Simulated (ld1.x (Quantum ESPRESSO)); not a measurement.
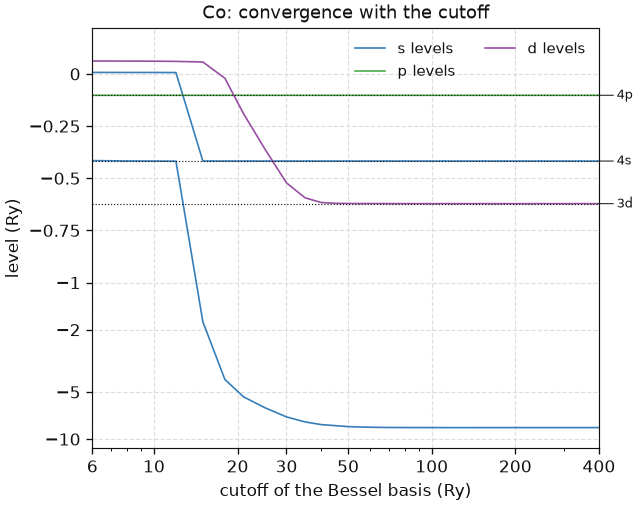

The pseudo-atom Hamiltonian at the reference potential is diagonalised in spherical Bessel functions (20 bohr box) up to the cutoff. Curves: the lowest levels of each channel that holds a bound state. Dotted lines: the all-electron valence levels.

```
Element                 : Co
Generator               : ld1.x (Quantum ESPRESSO) 7.5
Type                    : PAW
Functional              : LDA (PZ)
Relativity              : scalar-relativistic
Frozen core             : [Ar]
Valence charge          : 9
Reference configuration : 3d7 4s2 4p0
Partial waves           : 4s (bound): rcutus 2.15 bohr; 4s channel at 0.15 Ry: rcutus 2.15 bohr; 4p (bound, empty): rcutus 3.75 bohr; 4p channel at 3.7 Ry: rcutus 3.75 bohr; 3d (bound): rcutus 1.50 bohr; 3d channel at -0.15 Ry: rcutus 1.50 bohr
Local potential         : all-electron potential smoothed inside 1.15 bohr (lloc = -1)
Core correction         : a·sin(br)/r model core inside 1.50 bohr
Augmentation charge     : PSQ, radius 1.35 bohr
```

Q: Is there a ghost state?

A: Ghost state below the valence levels: s at -114.9 eV. A ghost is a curve that settles on no dotted line: a bound state with no counterpart among the valence levels. In Ry: s -8.44.

Q: Read the all-electron valence levels.

A: 4s: -0.42 Ry; 4p: -0.10 Ry; 3d: -0.62 Ry.

Q: Does the ghost need a high cutoff to show?

A: The lowest s curve lies clearly below the lowest valence level of its channel from about 15 Ry on and ends at -8.44 Ry.

Time and hardware: the calculation behind this took 2.2 s (wall time) on one thread (processor not recorded).
